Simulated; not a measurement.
# Rh/BeO/Os, plane by plane

A film of BeO between Rh and Os, with empty space beyond the electrodes. The atoms were relaxed with PBE.

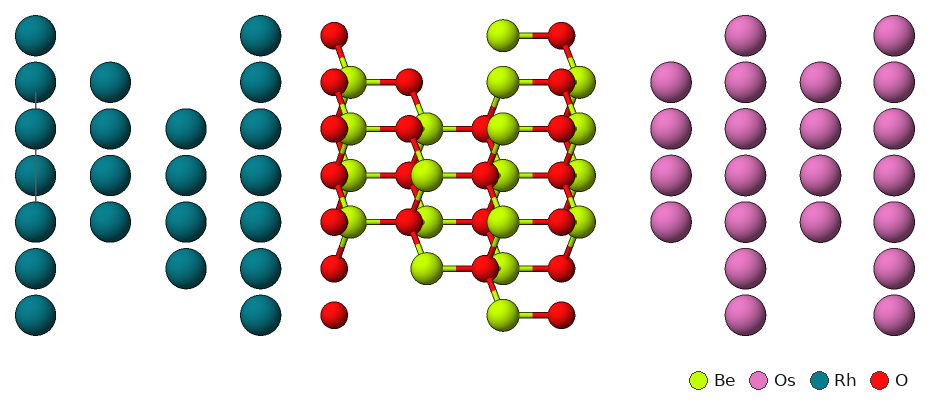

BeO has the zinc-blende structure here. Left to right the picture shows four planes of Rh, eight planes that each hold Be or O, and four planes of Os. From its first to its last plane the BeO film measures 7.12 Å. Next to it the electrodes' nearest planes stand 2.14 Å away on the left and 2.66 Å on the right. To share one net in the plane, the materials are stretched (+) or compressed (−) along the interface: BeO by +0.2 % and Os by −1.5 %.

| plane | atoms | distance to the next (Å) |
| --- | --- | --- |
| 1 | 1 Rh | 2.17 |
| 2 | 1 Rh | 2.20 |
| 3 | 1 Rh | 2.17 |
| 4 | 1 Rh | 2.14 |
| 5 | 1 O | 0.47 |
| 6 | 1 Be | 1.70 |
| 7 | 1 O | 0.52 |
| 8 | 1 Be | 1.69 |
| 9 | 1 O | 0.52 |
| 10 | 1 Be | 1.70 |
| 11 | 1 O | 0.52 |
| 12 | 1 Be | 2.66 |
| 13 | 1 Os | 2.16 |
| 14 | 1 Os | 2.18 |
| 15 | 1 Os | 2.14 |
| 16 | 1 Os |  |

The run (relaxation of atoms, PBE, BeOsRhO, 16 atoms, k-mesh 12×12×1, cutoff 420 eV) took 71 s on 4 threads of Arm Neoverse V2, shared host.
